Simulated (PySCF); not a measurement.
# C₇H₁₀F₆ (SMILES C[C@H](F)[C@H](F)C(F)(F)[C@H](F)CCF): what the fields show

Input file:

```
{"job": {"xc": "KT3", "basis": "6-31G*", "kind": "nmr", "pop": true}, "charge": 0, "multiplicity": 1}
C     -3.011279     0.408407    -0.982556
C     -2.582337     0.169749     0.454367
F     -3.311651     0.992033     1.289245
C     -1.091919     0.457462     0.707588
F     -0.641349     1.468694    -0.101848
C     -0.215365    -0.788352     0.484258
F     -0.627112    -1.742916     1.363785
F     -0.440913    -1.328908    -0.742620
C      1.298933    -0.561019     0.667519
F      1.468607     0.201925     1.799841
C      1.971373     0.121940    -0.520035
C      3.485833     0.104195    -0.354053
F      3.950415    -1.185830    -0.428524
H     -4.080156     0.233409    -1.068544
H     -2.480969    -0.266398    -1.646995
H     -2.798185     1.435995    -1.266546
H     -2.805689    -0.854038     0.780402
H     -0.953527     0.789504     1.744948
H      1.763591    -1.535635     0.869862
H      1.698997    -0.408769    -1.432881
H      1.635861     1.155864    -0.590597
H      3.974711     0.664534    -1.155727
H      3.787378     0.495138     0.622430
```

Command:

```sh
OMP_NUM_THREADS=1 python ens_run.py task.json out
```

Geometry: GFN2-xTB.

Method: PySCF, KT3/6-31G*, SCF density, gas phase, non-relativistic.

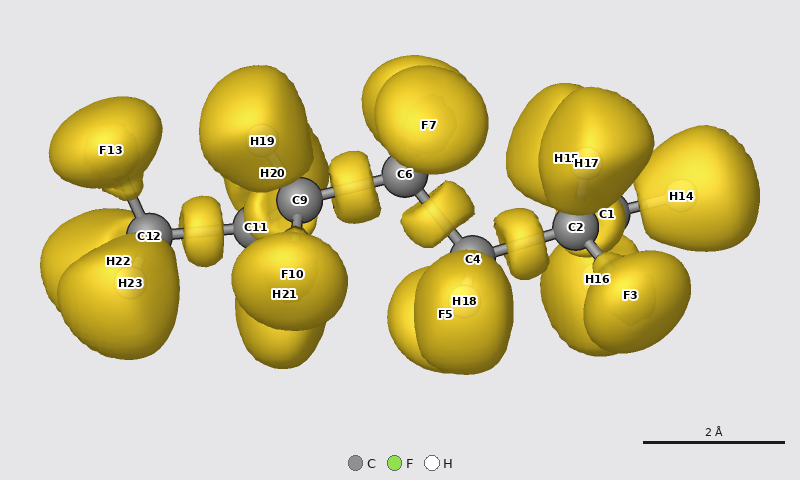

Figure 1. Isosurface of the electron localisation function at 0.75 (yellow), seen from one side. Core shells and regions of very low density are left out.

Question: Where are the electrons localised?

Answer: At this value the surface marks out six regions between bonded C–C atoms (shared pairs), ten regions around hydrogen nuclei and six regions on F in which the atom's valence shell and bonds are merged. Along the contacts the grid gives the following. C–F (1.36 Å): the ELF peaks at about 0.80 between the atoms: a shared but strongly polarised pair. C–C (1.52 Å): the ELF peaks at about 0.95 between the atoms: a shared electron pair.

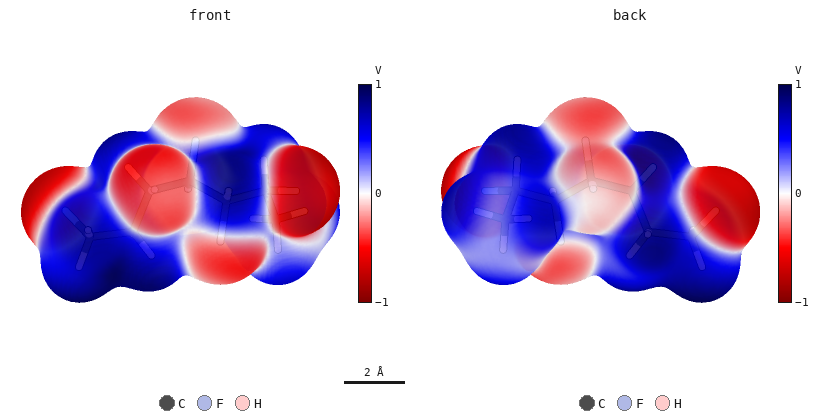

Figure 2. The electrostatic potential painted on the density surface at 0.002 e/bohr³, seen from the front and from behind; red is negative and blue positive.

Question: Describe the electrostatic potential map.

Answer: The most negative region (about −0.8 V) lies over F3 and F13, the most positive (about +1.0 V) over C12, H21 and H22.

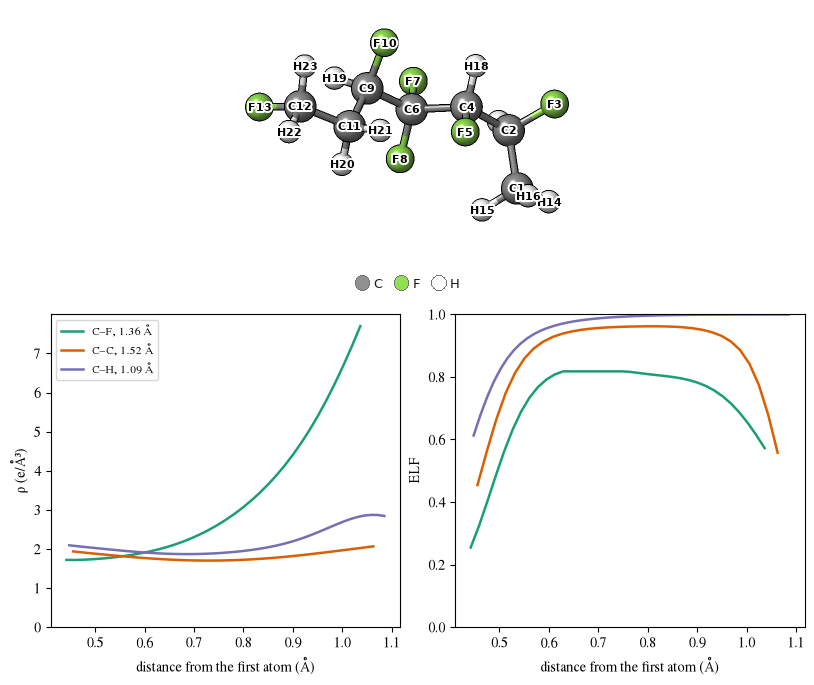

Figure 3. Electron density and electron localisation function along straight lines between neighbouring atoms. The curves leave out the atomic cores. The structure is drawn too.

Question: Compare the contacts.

Answer: C–F (1.36 Å): the density is about 2.2 e/Å³ at the midpoint, with its minimum of 1.7 e/Å³ about 0.5 Å from C; the ELF peaks at about 0.80 between the atoms, as expected for a polar covalent bond.
C–C (1.52 Å): ρ at the midpoint is about 1.7 e/Å³; the ELF peaks at about 0.95 between the atoms (a shared electron pair).
C–H (1.09 Å): ρ is about 2 e/Å³ halfway; the ELF climbs to about 1 towards the hydrogen, as it does in any bond to H; a covalent bond by its length.

Time and hardware: the KT3/6-31G* NMR shielding run behind this (23 atoms in its input) needed 79 s of wall time on one thread of AMD EPYC 7B13, with a peak memory of 0.82 GiB. The host was shared with other jobs.
